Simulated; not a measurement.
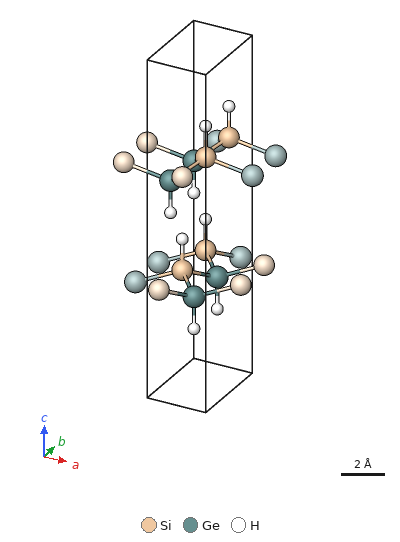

*The input geometry (ball-and-stick view of the 1 × 2 repeat of the cell, with the vacuum cut short, seen slightly off an axis; neighbours outside the cell are drawn fainter). An atom can appear more than once, as a periodic image.*

Geometry relaxation of GeSiH2 (part 1 of 2)

GeSiH2 (slab, 8 atoms in the cell), computed with DFT PBE+D3(BJ), scalar-relativistic, plane waves, PAW, no spin polarisation.

The input holds or restrains some coordinates. Forces given for the steps count only the free coordinates.

### The input
```yaml
crystal:
  lattice:
    - [3.9484796499, 0.0, 0.0]
    - [-1.9742398249, 3.4194836831, 0.0]
    - [0.0, 0.0, 25.0598163143]
  atoms:
    - { symbol: Si, position: [0.3333333333, 0.6666666667, 0.2704216135] }
    - { symbol: Ge, position: [0.6666666667, 0.3333333333, 0.2413642565] }
    - { symbol: H, position: [0.3333333333, 0.6666666667, 0.3302419609] }
    - { symbol: H, position: [0.6666666667, 0.3333333333, 0.1795703505] }
    - { symbol: Si, position: [0.6666666667, 0.8333333333, 0.49094244] }
    - { symbol: Ge, position: [0.3333333333, 1.1666666667, 0.4618416949] }
    - { symbol: H, position: [0.6666666667, 0.8333333333, 0.55081635] }
    - { symbol: H, position: [0.3333333333, 1.1666666667, 0.4001132292] }
basis:
  ecutwfc: 420
kpoints:
  mp_grid: { grid: [9, 9, 1] }
hamiltonian:
  xc: pbe
  dispersion: d3bj
scf:
  occupations: { method: gaussian, width: 0.05 }
output:
  forces: true
  eigenvalues: true
  write_density: true
  write_potential: true
  elf: true
  volumetric_format: npy
relax:
  adjacent_minimum: "off"
  f_tol: 0.003
  max_steps: 20
  constraints: [{ site: 3 }, { sites: [0, 1, 2, 4, 5, 6, 7], fix: xy }]
efield:
  axis: 3
  dipole_correction: true
  ramp_width: 0.04
```

Hardware: 1 thread of AMD EPYC (Zen 3), 64 GiB of memory available, shared host.

Command:
```bash
dft run input.yaml --threads 1 --pin off --max-ram 3072MiB --backend cpu --events-out ev --progress --plain --runs-dir out
```

### Output
```
Engine: dft, x86_64-unknown-linux-gnu
Pseudopotentials: kind: paw
Pseudopotential: Si, paw, valence charge 4, recommended cutoff 420 eV (normal), Si.paw
Pseudopotential: Ge, paw, valence charge 14, recommended cutoff 420 eV (normal), Ge.paw
Pseudopotential: H, paw, valence charge 1, recommended cutoff 420 eV (normal), H.paw
Functional definition: PBE
  parameter kappa = 0.804
  parameter beta = 0.06672455060314922
  exchange = pbe_x(kappa = kappa, mu = beta*pi^2/3)
  correlation = pbe_c(beta = beta)
Crystal: 8 atoms, lattice volume = 338.352 Å³
Basis set: ecut = 420 eV, 6719 PW (Γ), exchange–correlation on 54×54×360 points (8 copies of the dense FFT grid, shifted against one another)
Bands: 28, of which v1, the nominal top of the filled ones, is band 20 counted from 1 (19 counted from 0)
Symmetry: 2 space group operations
Space group: Cm (ITA 8), of the structure as read, at distance tolerance 7.0e-5 Å
k-points: 25 of 81 (time reversal used)
Non-local potential: Si, projectors of the file, l = 0: 2, l = 1: 2, l = 2: 2
Non-local potential: Ge, projectors of the file, l = 0: 2, l = 1: 2, l = 2: 3, l = 3: 1
Non-local potential: H, projectors of the file, l = 0: 2, l = 1: 1
PAW form: soft (Blöchl's): semilocal exchange-correlation on the pseudo side does not see the compensation charge
PAW one-centre angular grid: Si, 110 points (default); XC on 64 Gauss nodes
PAW one-centre angular grid: Ge, 590 points (default); XC on 64 Gauss nodes
PAW one-centre angular grid: H, 110 points (default); XC on 64 Gauss nodes
Initial density: superposition of atomic densities (neutral atoms: chi_scale 0, normalization atom), corrected by the library's trained network
Initial wavefunctions: pseudopotential atomic-orbital guess
Functional: x = pbe(κ = 0.804, μ = 0.2195149727645171), c = pbe(β = 0.06672455060314922)
SCF iter   1: F=—  HF=-9925.306441 eV  |F-HF|=—  |Δ(HF+E_count)|=         —  Δρ=1.13e-3  dr2=1.93e-2  ethr=1.77e-3  p=0.050 e·Å  D=2.66e-2 V/Å  ΔV_dip=-0.67 eV  dr2_dipole=8.34e-3  V_vac-E_F(+/−)=3.87/4.54 eV  ⟨swp⟩=7.3  Hψ=3785  notcnv=0  defer=4
efield: sawtooth ramp at fractional position 0.8452 (placed from the atoms, in the widest stretch of the axis that holds none; the zero of the levels goes with the place), width 0.0400; the density the first Hamiltonian is built on has a dipole p = 0.050 e·Å; the dipole correction subtracts the counter field D = 2.66e-2 V/Å, which shifts the + side's vacuum level by -0.67 eV against the − side's; the planar-averaged density in the ramp window peaks in size at 1.5e-5 e/Å³
preconditioner: auto → Resta (q_TF=auto, 1.911 Å⁻¹)  ε∞=2.0  [insulator: Δε(μ)=1.576 eV  Ē_g=9.124 eV  σ=0.050 eV  W_gap=1.00  n_scr=44 (ndim 8)  ℏωp=9.0 eV  f_vac=0.584  D(μ)=0.00/eV (n_scr^D=0)  ε∞_Penn≈2.0  vacuum switching on, ρ_ref=6.0e-3 e/Å³]
SCF iter   2: F=—  HF=-9925.302795 eV  |F-HF|=—  |Δ(HF+E_count)|=   3.65e-3  Δρ=7.28e-4  dr2=3.10e-3  ethr=4.82e-5  p=0.004 e·Å  D=2.12e-3 V/Å  ΔV_dip=-0.05 eV  dr2_dipole=2.69e-4  V_vac-E_F(+/−)=4.11/4.16 eV  ⟨swp⟩=4.0  Hψ=1630  notcnv=0  defer=63
SCF iter   3: F=—  HF=-9925.302803 eV  |F-HF|=—  |Δ(HF+E_count)|=   7.59e-6  Δρ=3.02e-4  dr2=4.23e-4  ethr=7.74e-6  p=0.011 e·Å  D=6.02e-3 V/Å  ΔV_dip=-0.15 eV  dr2_dipole=7.92e-5  V_vac-E_F(+/−)=4.05/4.20 eV  ⟨swp⟩=2.3  Hψ=923  notcnv=0  defer=63
SCF iter   4: F=—  HF=-9925.303325 eV  |F-HF|=—  |Δ(HF+E_count)|=   5.23e-4  Δρ=8.52e-5  dr2=3.28e-5  ethr=1.06e-6  p=0.005 e·Å  D=2.51e-3 V/Å  ΔV_dip=-0.06 eV  dr2_dipole=1.60e-8  V_vac-E_F(+/−)=4.06/4.12 eV  ⟨swp⟩=2.8  Hψ=1135  notcnv=0  defer=63
SCF iter   5: F=—  HF=-9925.303345 eV  |F-HF|=—  |Δ(HF+E_count)|=   1.96e-5  Δρ=2.85e-5  dr2=4.42e-6  ethr=8.20e-8  p=0.004 e·Å  D=2.27e-3 V/Å  ΔV_dip=-0.06 eV  dr2_dipole=3.36e-7  V_vac-E_F(+/−)=4.05/4.11 eV  ⟨swp⟩=2.0  Hψ=1208  notcnv=0  defer=63
SCF iter   6: F=—  HF=-9925.303346 eV  |F-HF|=—  |Δ(HF+E_count)|=   4.93e-7  Δρ=1.42e-5  dr2=6.82e-7  ethr=1.11e-8  p=0.004 e·Å  D=2.06e-3 V/Å  ΔV_dip=-0.05 eV  dr2_dipole=8.70e-9  V_vac-E_F(+/−)=4.05/4.11 eV  ⟨swp⟩=2.0  Hψ=1137  notcnv=0  defer=63
SCF iter   7: F=-9925.303347 eV  HF=-9925.303347 eV  |F-HF|=7.70e-8  |Δ(HF+E_count)|=   9.87e-7  Δρ=3.92e-6  dr2=1.08e-7  ethr=5.62e-10  p=0.004 e·Å  D=2.04e-3 V/Å  ΔV_dip=-0.05 eV  dr2_dipole=5.15e-9  V_vac-E_F(+/−)=4.05/4.11 eV  ⟨swp⟩=16.2  Hψ=5605  notcnv=0
SCF 1 converged in 7 iterations: F = -9925.303347 eV  dr2 = 1.08e-7
  greatest PAW one-centre occupation: 0.998 electrons in one spin orbital (limit 2), on the Ge atom at site 5 (counted from 0), in its partial waves of l = 2
relax step   1: F+E_penalty+E_count = -9925.30334661 eV  Δ(F+E_penalty+E_count) = +0.000e0 eV  max|allowed force component| = 2.437e-2 eV/Å  Δτ_max = 0.0000 Å  (7 SCF iters, dr2 threshold 2.25e-7 eV, accepted)
Initial density: handed on by an earlier stage of this run
Initial wavefunctions: those handed on with the density
iter 1 solved again at ethr=2.56e-4 eV; its pass at ethr=3.10e-3 eV (dr2=1.02e-1 eV) is discarded
SCF iter   1: F=—  HF=-9925.323591 eV  |F-HF|=—  |Δ(HF+E_count)|=         —  Δρ=6.82e-3  dr2=1.04e-1  ethr=2.56e-4  p=0.004 e·Å  D=2.03e-3 V/Å  ΔV_dip=-0.05 eV  dr2_dipole=2.27e-3  V_vac-E_F(+/−)=4.05/4.10 eV  ⟨swp⟩=1.6  Hψ=2846  notcnv=0  defer=67
efield: sawtooth ramp at fractional position 0.8452 (handed on by an earlier solve), width 0.0400; the density the first Hamiltonian is built on has a dipole p = 0.004 e·Å; the dipole correction subtracts the counter field D = 2.03e-3 V/Å, which shifts the + side's vacuum level by -0.05 eV against the − side's; the planar-averaged density in the ramp window peaks in size at 1.3e-5 e/Å³
preconditioner: auto → Resta (q_TF=auto, 1.911 Å⁻¹)  ε∞=2.0  [insulator: Δε(μ)=1.823 eV  Ē_g=9.145 eV  σ=0.050 eV  W_gap=1.00  n_scr=44 (ndim 8)  ℏωp=9.0 eV  f_vac=0.585  D(μ)=0.00/eV (n_scr^D=0)  ε∞_Penn≈2.0  vacuum switching on, ρ_ref=6.1e-3 e/Å³]
SCF iter   2: F=—  HF=-9925.310259 eV  |F-HF|=—  |Δ(HF+E_count)|=   1.33e-2  Δρ=2.88e-3  dr2=1.92e-2  ethr=2.56e-4  p=0.028 e·Å  D=1.47e-2 V/Å  ΔV_dip=-0.37 eV  dr2_dipole=1.04e-3  V_vac-E_F(+/−)=3.79/4.16 eV  ⟨swp⟩=3.4  Hψ=1116  notcnv=0  defer=68
SCF iter   3: F=—  HF=-9925.308344 eV  |F-HF|=—  |Δ(HF+E_count)|=   1.91e-3  Δρ=1.43e-3  dr2=6.09e-3  ethr=4.81e-5  p=0.005 e·Å  D=2.68e-3 V/Å  ΔV_dip=-0.07 eV  dr2_dipole=2.10e-4  V_vac-E_F(+/−)=4.02/4.09 eV  ⟨swp⟩=3.1  Hψ=927  notcnv=0  defer=67
SCF iter   4: F=—  HF=-9925.307712 eV  |F-HF|=—  |Δ(HF+E_count)|=   6.31e-4  Δρ=1.18e-4  dr2=6.31e-5  ethr=1.52e-5  p=0.007 e·Å  D=3.50e-3 V/Å  ΔV_dip=-0.09 eV  dr2_dipole=1.14e-5  V_vac-E_F(+/−)=4.01/4.10 eV  ⟨swp⟩=1.4  Hψ=904  notcnv=0  defer=61
SCF iter   5: F=—  HF=-9925.307723 eV  |F-HF|=—  |Δ(HF+E_count)|=   1.02e-5  Δρ=4.88e-5  dr2=1.20e-5  ethr=1.58e-7  p=0.004 e·Å  D=2.24e-3 V/Å  ΔV_dip=-0.06 eV  dr2_dipole=1.85e-7  V_vac-E_F(+/−)=4.03/4.09 eV  ⟨swp⟩=2.0  Hψ=1132  notcnv=0  defer=61
SCF iter   6: F=—  HF=-9925.307733 eV  |F-HF|=—  |Δ(HF+E_count)|=   1.04e-5  Δρ=1.93e-5  dr2=1.90e-6  ethr=3.00e-8  p=0.004 e·Å  D=2.26e-3 V/Å  ΔV_dip=-0.06 eV  dr2_dipole=3.03e-7  V_vac-E_F(+/−)=4.04/4.09 eV  ⟨swp⟩=2.0  Hψ=1147  notcnv=0  defer=61
SCF iter   7: F=—  HF=-9925.307734 eV  |F-HF|=—  |Δ(HF+E_count)|=   7.35e-7  Δρ=6.74e-6  dr2=3.97e-7  ethr=4.75e-9  p=0.004 e·Å  D=2.06e-3 V/Å  ΔV_dip=-0.05 eV  dr2_dipole=3.89e-8  V_vac-E_F(+/−)=4.04/4.09 eV  ⟨swp⟩=2.2  Hψ=921  notcnv=0  defer=61
SCF iter   8: F=-9925.307734 eV  HF=-9925.307734 eV  |F-HF|=3.42e-8  |Δ(HF+E_count)|=   6.78e-9  Δρ=3.01e-6  dr2=1.97e-8  ethr=9.28e-11  p=0.004 e·Å  D=2.09e-3 V/Å  ΔV_dip=-0.05 eV  dr2_dipole=1.66e-10  V_vac-E_F(+/−)=4.04/4.09 eV  ⟨swp⟩=14.7  Hψ=5471  notcnv=0
SCF 2 converged in 8 iterations: F = -9925.307734 eV  dr2 = 1.97e-8
relax step   2: F+E_penalty+E_count = -9925.30773394 eV  Δ(F+E_penalty+E_count) = -4.387e-3 eV  max|allowed force component| = 2.268e-2 eV/Å  Δτ_max = 0.1116 Å  (8 SCF iters, dr2 threshold 3.71e-8 eV, accepted)
iter 1 solved again at ethr=7.68e-4 eV; its pass at ethr=3.10e-3 eV (dr2=3.07e-1 eV) is discarded
SCF iter   1: F=—  HF=-9925.360017 eV  |F-HF|=—  |Δ(HF+E_count)|=         —  Δρ=1.18e-2  dr2=3.13e-1  ethr=7.68e-4  p=0.004 e·Å  D=2.10e-3 V/Å  ΔV_dip=-0.05 eV  dr2_dipole=7.26e-3  V_vac-E_F(+/−)=4.07/4.12 eV  ⟨swp⟩=1.0  Hψ=3361  notcnv=0  defer=27
efield: sawtooth ramp at fractional position 0.8452 (handed on by an earlier solve), width 0.0400; the density the first Hamiltonian is built on has a dipole p = 0.004 e·Å; the dipole correction subtracts the counter field D = 2.10e-3 V/Å, which shifts the + side's vacuum level by -0.05 eV against the − side's; the planar-averaged density in the ramp window peaks in size at 3.9e-6 e/Å³
preconditioner: auto → Resta (q_TF=auto, 1.911 Å⁻¹)  ε∞=2.0  [insulator: Δε(μ)=1.801 eV  Ē_g=9.169 eV  σ=0.050 eV  W_gap=1.00  n_scr=44 (ndim 8)  ℏωp=9.0 eV  f_vac=0.591  D(μ)=0.00/eV (n_scr^D=0)  ε∞_Penn≈2.0  vacuum switching on, ρ_ref=6.1e-3 e/Å³]
SCF iter   2: F=—  HF=-9925.319775 eV  |F-HF|=—  |Δ(HF+E_count)|=   4.02e-2  Δρ=5.02e-3  dr2=5.82e-2  ethr=7.68e-4  p=0.046 e·Å  D=2.48e-2 V/Å  ΔV_dip=-0.62 eV  dr2_dipole=3.38e-3  V_vac-E_F(+/−)=3.62/4.24 eV  ⟨swp⟩=3.3  Hψ=1061  notcnv=0  defer=31
SCF iter   3: F=—  HF=-9925.314174 eV  |F-HF|=—  |Δ(HF+E_count)|=   5.60e-3  Δρ=2.42e-3  dr2=1.83e-2  ethr=1.45e-4  p=0.005 e·Å  D=2.53e-3 V/Å  ΔV_dip=-0.06 eV  dr2_dipole=7.79e-4  V_vac-E_F(+/−)=4.03/4.10 eV  ⟨swp⟩=3.1  Hψ=1165  notcnv=0  defer=67
SCF iter   4: F=—  HF=-9925.312251 eV  |F-HF|=—  |Δ(HF+E_count)|=   1.92e-3  Δρ=2.20e-4  dr2=1.95e-4  ethr=4.57e-5  p=0.009 e·Å  D=4.56e-3 V/Å  ΔV_dip=-0.11 eV  dr2_dipole=3.90e-5  V_vac-E_F(+/−)=4.00/4.12 eV  ⟨swp⟩=2.2  Hψ=890  notcnv=0  defer=68
SCF iter   5: F=—  HF=-9925.312295 eV  |F-HF|=—  |Δ(HF+E_count)|=   4.43e-5  Δρ=8.31e-5  dr2=4.05e-5  ethr=4.88e-7  p=0.004 e·Å  D=2.14e-3 V/Å  ΔV_dip=-0.05 eV  dr2_dipole=1.25e-6  V_vac-E_F(+/−)=4.04/4.10 eV  ⟨swp⟩=2.0  Hψ=1132  notcnv=0  defer=68
SCF iter   6: F=—  HF=-9925.312279 eV  |F-HF|=—  |Δ(HF+E_count)|=   1.56e-5  Δρ=3.49e-5  dr2=6.78e-6  ethr=1.01e-7  p=0.004 e·Å  D=2.29e-3 V/Å  ΔV_dip=-0.06 eV  dr2_dipole=1.08e-6  V_vac-E_F(+/−)=4.05/4.10 eV  ⟨swp⟩=2.0  Hψ=1132  notcnv=0  defer=68
SCF iter   7: F=—  HF=-9925.312292 eV  |F-HF|=—  |Δ(HF+E_count)|=   1.24e-5  Δρ=1.27e-5  dr2=1.08e-6  ethr=1.70e-8  p=0.004 e·Å  D=1.95e-3 V/Å  ΔV_dip=-0.05 eV  dr2_dipole=8.07e-8  V_vac-E_F(+/−)=4.05/4.10 eV  ⟨swp⟩=2.0  Hψ=850  notcnv=0  defer=68
SCF iter   8: F=—  HF=-9925.312292 eV  |F-HF|=—  |Δ(HF+E_count)|=   6.04e-8  Δρ=4.89e-6  dr2=5.63e-8  ethr=2.71e-9  p=0.004 e·Å  D=1.99e-3 V/Å  ΔV_dip=-0.05 eV  dr2_dipole=6.18e-11  V_vac-E_F(+/−)=4.05/4.10 eV  ⟨swp⟩=2.0  Hψ=1127  notcnv=0  defer=68
SCF iter   9: F=-9925.312292 eV  HF=-9925.312292 eV  |F-HF|=6.99e-9  |Δ(HF+E_count)|=   1.30e-7  Δρ=1.06e-6  dr2=4.48e-9  ethr=8.04e-11  p=0.004 e·Å  D=1.99e-3 V/Å  ΔV_dip=-0.05 eV  dr2_dipole=1.76e-10  V_vac-E_F(+/−)=4.05/4.10 eV  ⟨swp⟩=15.5  Hψ=4790  notcnv=0
SCF 3 converged in 9 iterations: F = -9925.312292 eV  dr2 = 4.48e-9
relax step   3: F+E_penalty+E_count = -9925.31229190 eV  Δ(F+E_penalty+E_count) = -4.558e-3 eV  max|allowed force component| = 2.309e-2 eV/Å  Δτ_max = 0.1953 Å  (9 SCF iters, accepted)
SCF iter   1: F=—  HF=-9925.321749 eV  |F-HF|=—  |Δ(HF+E_count)|=         —  Δρ=5.15e-3  dr2=5.83e-2  ethr=1.45e-3  p=0.004 e·Å  D=1.99e-3 V/Å  ΔV_dip=-0.05 eV  dr2_dipole=1.24e-3  V_vac-E_F(+/−)=4.06/4.11 eV  ⟨swp⟩=4.1  Hψ=1945  notcnv=0  defer=71
efield: sawtooth ramp at fractional position 0.8452 (handed on by an earlier solve), width 0.0400; the density the first Hamiltonian is built on has a dipole p = 0.004 e·Å; the dipole correction subtracts the counter field D = 1.99e-3 V/Å, which shifts the + side's vacuum level by -0.05 eV against the − side's; the planar-averaged density in the ramp window peaks in size at 1.2e-5 e/Å³
preconditioner: auto → Resta (q_TF=auto, 1.911 Å⁻¹)  ε∞=2.0  [insulator: Δε(μ)=1.846 eV  Ē_g=9.166 eV  σ=0.050 eV  W_gap=1.00  n_scr=44 (ndim 8)  ℏωp=9.0 eV  f_vac=0.591  D(μ)=0.00/eV (n_scr^D=0)  ε∞_Penn≈2.0  vacuum switching on, ρ_ref=6.1e-3 e/Å³]
SCF iter   2: F=—  HF=-9925.314125 eV  |F-HF|=—  |Δ(HF+E_count)|=   7.62e-3  Δρ=2.21e-3  dr2=1.10e-2  ethr=1.46e-4  p=0.021 e·Å  D=1.13e-2 V/Å  ΔV_dip=-0.28 eV  dr2_dipole=5.50e-4  V_vac-E_F(+/−)=3.88/4.17 eV  ⟨swp⟩=2.9  Hψ=1074  notcnv=0  defer=70
SCF iter   3: F=—  HF=-9925.313142 eV  |F-HF|=—  |Δ(HF+E_count)|=   9.83e-4  Δρ=1.06e-3  dr2=3.84e-3  ethr=2.74e-5  p=0.003 e·Å  D=1.82e-3 V/Å  ΔV_dip=-0.05 eV  dr2_dipole=1.84e-4  V_vac-E_F(+/−)=4.06/4.10 eV  ⟨swp⟩=2.4  Hψ=944  notcnv=0  defer=69
SCF iter   4: F=—  HF=-9925.312671 eV  |F-HF|=—  |Δ(HF+E_count)|=   4.72e-4  Δρ=8.61e-5  dr2=4.03e-5  ethr=9.59e-6  p=0.006 e·Å  D=3.11e-3 V/Å  ΔV_dip=-0.08 eV  dr2_dipole=9.15e-6  V_vac-E_F(+/−)=4.04/4.11 eV  ⟨swp⟩=2.0  Hψ=762  notcnv=0  defer=69
SCF iter   5: F=—  HF=-9925.312677 eV  |F-HF|=—  |Δ(HF+E_count)|=   6.17e-6  Δρ=3.47e-5  dr2=6.19e-6  ethr=1.01e-7  p=0.004 e·Å  D=1.98e-3 V/Å  ΔV_dip=-0.05 eV  dr2_dipole=4.04e-8  V_vac-E_F(+/−)=4.06/4.11 eV  ⟨swp⟩=2.0  Hψ=1187  notcnv=0  defer=69
SCF iter   6: F=—  HF=-9925.312677 eV  |F-HF|=—  |Δ(HF+E_count)|=   5.83e-7  Δρ=1.44e-5  dr2=1.06e-6  ethr=1.55e-8  p=0.004 e·Å  D=1.96e-3 V/Å  ΔV_dip=-0.05 eV  dr2_dipole=1.57e-7  V_vac-E_F(+/−)=4.06/4.11 eV  ⟨swp⟩=2.0  Hψ=1142  notcnv=0  defer=69
SCF iter   7: F=-9925.312678 eV  HF=-9925.312678 eV  |F-HF|=1.04e-8  |Δ(HF+E_count)|=   4.59e-7  Δρ=4.70e-6  dr2=1.50e-7  ethr=1.15e-9  p=0.003 e·Å  D=1.83e-3 V/Å  ΔV_dip=-0.05 eV  dr2_dipole=1.48e-8  V_vac-E_F(+/−)=4.06/4.11 eV  ⟨swp⟩=16.7  Hψ=5655  notcnv=0
SCF 4 converged in 7 iterations: F = -9925.312678 eV  dr2 = 1.50e-7
relax step   4: F+E_penalty+E_count = -9925.31267788 eV  Δ(F+E_penalty+E_count) = -3.860e-4 eV  max|allowed force component| = 1.295e-2 eV/Å  Δτ_max = 0.0846 Å  (7 SCF iters, dr2 threshold 4.62e-7 eV, accepted)
SCF iter   1: F=—  HF=-9925.313234 eV  |F-HF|=—  |Δ(HF+E_count)|=         —  Δρ=1.27e-3  dr2=3.55e-3  ethr=8.80e-5  p=0.003 e·Å  D=1.83e-3 V/Å  ΔV_dip=-0.05 eV  dr2_dipole=7.38e-5  V_vac-E_F(+/−)=4.06/4.11 eV  ⟨swp⟩=3.0  Hψ=1622  notcnv=0  defer=64
efield: sawtooth ramp at fractional position 0.8452 (handed on by an earlier solve), width 0.0400; the density the first Hamiltonian is built on has a dipole p = 0.003 e·Å; the dipole correction subtracts the counter field D = 1.83e-3 V/Å, which shifts the + side's vacuum level by -0.05 eV against the − side's; the planar-averaged density in the ramp window peaks in size at 1.1e-5 e/Å³
preconditioner: auto → Resta (q_TF=auto, 1.911 Å⁻¹)  ε∞=2.0  [insulator: Δε(μ)=1.851 eV  Ē_g=9.161 eV  σ=0.050 eV  W_gap=1.00  n_scr=44 (ndim 8)  ℏωp=9.0 eV  f_vac=0.590  D(μ)=0.00/eV (n_scr^D=0)  ε∞_Penn≈2.0  vacuum switching on, ρ_ref=6.1e-3 e/Å³]
SCF iter   2: F=—  HF=-9925.312796 eV  |F-HF|=—  |Δ(HF+E_count)|=   4.38e-4  Δρ=5.43e-4  dr2=6.66e-4  ethr=8.88e-6  p=-0.001 e·Å  D=-4.68e-4 V/Å  ΔV_dip=0.01 eV  dr2_dipole=3.39e-5  V_vac-E_F(+/−)=4.11/4.10 eV  ⟨swp⟩=1.1  Hψ=904  notcnv=0  defer=64
SCF iter   3: F=—  HF=-9925.312733 eV  |F-HF|=—  |Δ(HF+E_count)|=   6.35e-5  Δρ=2.67e-4  dr2=2.18e-4  ethr=1.67e-6  p=0.003 e·Å  D=1.77e-3 V/Å  ΔV_dip=-0.04 eV  dr2_dipole=8.45e-6  V_vac-E_F(+/−)=4.06/4.11 eV  ⟨swp⟩=2.0  Hψ=756  notcnv=0  defer=64
SCF iter   4: F=—  HF=-9925.312708 eV  |F-HF|=—  |Δ(HF+E_count)|=   2.43e-5  Δρ=2.04e-5  dr2=2.39e-6  ethr=5.45e-7  p=0.003 e·Å  D=1.55e-3 V/Å  ΔV_dip=-0.04 eV  dr2_dipole=5.95e-7  V_vac-E_F(+/−)=4.07/4.11 eV  ⟨swp⟩=2.0  Hψ=765  notcnv=0  defer=64
SCF iter   5: F=—  HF=-9925.312728 eV  |F-HF|=—  |Δ(HF+E_count)|=   1.97e-5  Δρ=8.95e-6  dr2=5.22e-7  ethr=5.96e-9  p=0.003 e·Å  D=1.83e-3 V/Å  ΔV_dip=-0.05 eV  dr2_dipole=1.66e-8  V_vac-E_F(+/−)=4.06/4.11 eV  ⟨swp⟩=2.0  Hψ=1144  notcnv=0  defer=64
SCF iter   6: F=—  HF=-9925.312728 eV  |F-HF|=—  |Δ(HF+E_count)|=   6.43e-8  Δρ=3.73e-6  dr2=8.49e-8  ethr=1.30e-9  p=0.003 e·Å  D=1.80e-3 V/Å  ΔV_dip=-0.05 eV  dr2_dipole=1.39e-8  V_vac-E_F(+/−)=4.06/4.11 eV  ⟨swp⟩=2.0  Hψ=1138  notcnv=0  defer=64
SCF iter   7: F=-9925.312728 eV  HF=-9925.312728 eV  |F-HF|=1.55e-9  |Δ(HF+E_count)|=   6.87e-8  Δρ=1.32e-6  dr2=1.03e-8  ethr=1.32e-10  p=0.003 e·Å  D=1.84e-3 V/Å  ΔV_dip=-0.05 eV  dr2_dipole=8.76e-10  V_vac-E_F(+/−)=4.06/4.11 eV  ⟨swp⟩=15.5  Hψ=4855  notcnv=0
SCF 5 converged in 7 iterations: F = -9925.312728 eV  dr2 = 1.03e-8
```

The PBE+D3(BJ) relaxation behind this (8 atoms in its input) needed 2.2 min of wall time on one thread of AMD EPYC 7R43 (Zen 3). The machine was shared with other jobs. The program was a development build.
